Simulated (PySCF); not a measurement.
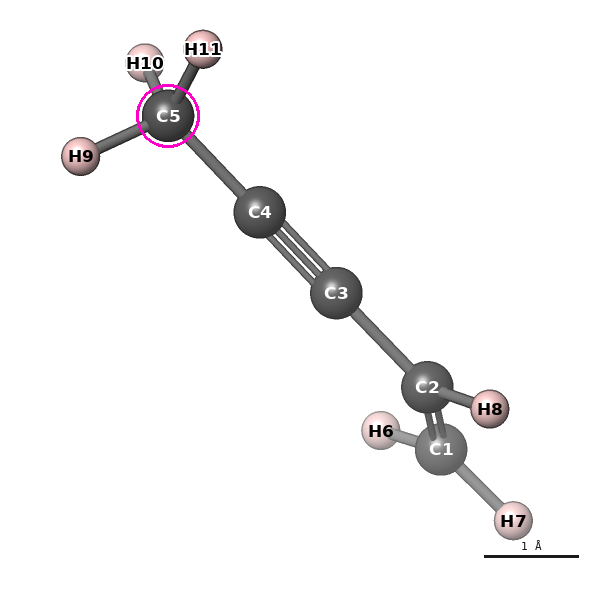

Orthographic view. Atoms fade into the background with distance from the viewer. The computed structure is the end point of a PBE0-D3(BJ)/def2-SVP optimisation. No frequency run is at hand to confirm it as a minimum.

> Which atoms are bonded to the circled atom?

The circled atom is C5; it is bonded to C4, H9, H10, H11.

> Which atom is farthest from the viewer?

H6, 2.0 Å behind the mean position.

> Of C1 and C2, which is nearer the viewer?

C2; the bond to C1 points away from the viewer, so it looks shorter than its 1.34 Å.

> What is the shortest path along bonds from the circled atom to H6?

C5–C4–C3–C2–C1–H6, 5 bonds; through space the two are 4.92 Å apart.

The PBE0-D3(BJ)/def2-SVP geometry optimisation behind this (11 atoms in its input) needed 23 s (wall time) on one thread of Intel Xeon 6975P-C, with a peak memory of 0.39 GiB. The host was shared with other jobs, which can slow a run.
